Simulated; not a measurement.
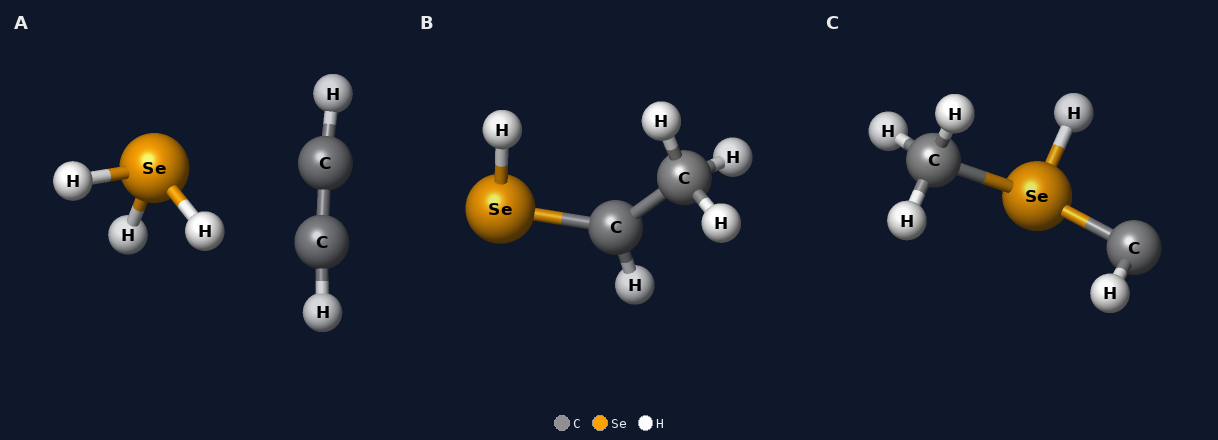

3 stationary structures of one formula. The species has charge +1 and is a spin singlet. Geometries: PBE0-D4/def2-TZVP. Electronic energies: r2SCAN-D4/def2-TZVPP, without zero-point energy. No frequency run is at hand to confirm each as a minimum. Each is one conformer, not always the lowest.

### Which is lowest in energy, and by how much?

B is lowest (Cs); A lies 2.516 eV above it (Cs), C lies 3.824 eV above it (C1).

Timing: 3 timed runs behind this (r2SCAN-D4/def2-TZVPP; inputs of 8 atoms) took 5 to 6 s of wall time each, on 2 threads of Intel Xeon Platinum 8259CL. The hosts were shared with other jobs. The program was a development build.
